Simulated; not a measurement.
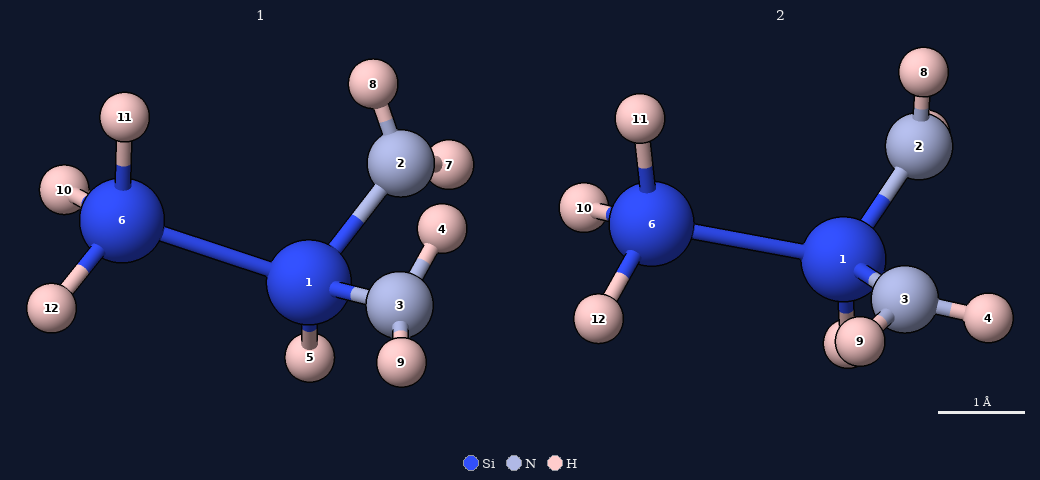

Two geometries of Si$_{2}$N$_{2}$H$_{8}$ (started from a transition state, displaced along its imaginary mode), drawn at one scale. One is the start of a relaxation, the other its converged end. The picture is a ball-and-stick view, seen from a free direction.

Theory: RKS PBE0-D4/def2-TZVP. Set-up: force threshold 0.005 eV/Å; at most 200 steps.

Q: Which of the two is the end point?

A: Structure 2 is the relaxed one. H4 moves most after the best rigid fit: 1.25 Å. Largest moves by element: H 1.25 Å, N 0.41 Å, Si 0.33 Å. Near-neighbour distances that change, for instance: N2–H4 1.497 → 3.058 Å, Si1–H4 1.888 → 2.391 Å, N3–H4 1.117 → 1.008 Å, Si1–N2 1.803 → 1.717 Å. Among the angles between lasting bonds that change: Si1–N3–H4 82.2° → 120.6°, H4–N3–H9 144.4° → 111.9°, N2–Si1–N3 83.7° → 107.8°. Among other motions, groups turn about Si1–N2 by about 40°. The energy falls by 155.5 kJ/mol in 16 geometry steps. The largest force component goes from 2.1 to 0.002 eV/Å.

Run time: the PBE0-D4/def2-TZVP run behind this (12 atoms in its input) took 41 s of wall time on 4 threads of Arm Neoverse V2. Command: `dft run in.yaml --threads 4 --pin off --events-out ev --progress --plain --max-ram 9574MiB`. The host was shared, and the program was a development build.
